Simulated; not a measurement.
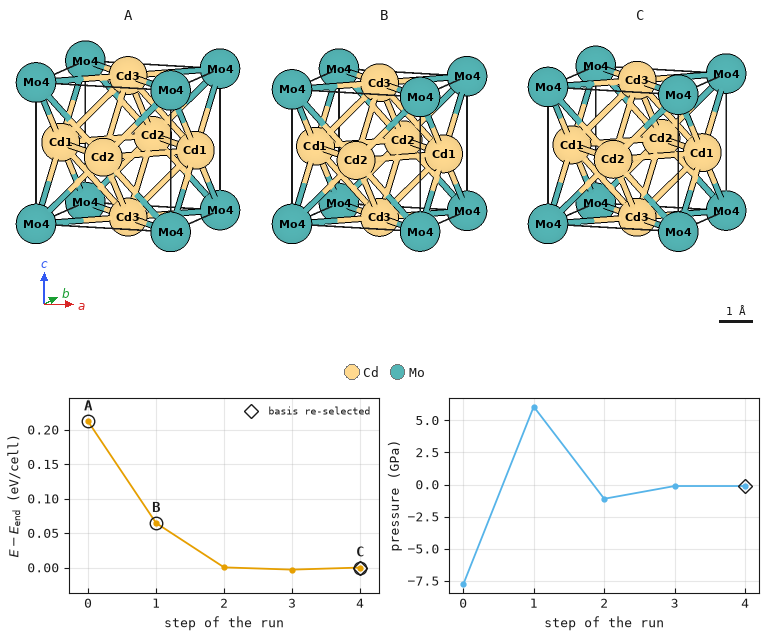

Frames of a relaxation of a crystal of Cd$_{3}$Mo (built on the Cu3Au (L1_2)_221 type) (coarse preliminary run), marked on the history of the run. The picture is a ball-and-stick view of the cell of the calculation, seen slightly off an axis.

Case: Cu3Au (L1_2) type (Pm-3m, No. 221).

Level of theory: DFT PBE, scalar-relativistic, plane waves, PAW. Settings: plane-wave cutoff 420 eV; k-point mesh 4 × 4 × 4; occupations gaussian; smearing width 0.1 eV; no spin polarisation; cell and atoms relaxed; force threshold 0.04 eV/Å; at most 70 steps.

**What happens along the run?**

Over 3 accepted moves (4 points after the start) the energy falls by 0.212 eV per cell of the calculation. All forces vanish by symmetry, so only the cell relaxes. The pressure goes from −7.78 to −0.12 GPa. At 1 point the geometry stayed and the basis and grid were re-selected for the new cell (energy shift of 3.0 meV per cell of the calculation at most each time). No atom moves by more than 0.005 Å relative to the cell. The drawn cell changes as follows: a = b = c 4.386 → 4.246 Å (−3.2 %); the volume changes by −9.2 %. Near-neighbour distances that change, for instance: Cd1–Mo4 3.101 → 3.002 Å, Cd1–Cd2 3.101 → 3.002 Å. The space group stays Pm-3m (No. 221). Cost: 12 s on 1 thread of Intel(R) Xeon(R) Platinum 8488C (Sapphire Rapids), on a shared host, peak memory 0.39 GiB. From step 0 to 1: volume −13.9 %, energy −0.147 eV per cell of the calculation. From step 1 to 4: volume +5.4 %, energy −64.6 meV per cell of the calculation.
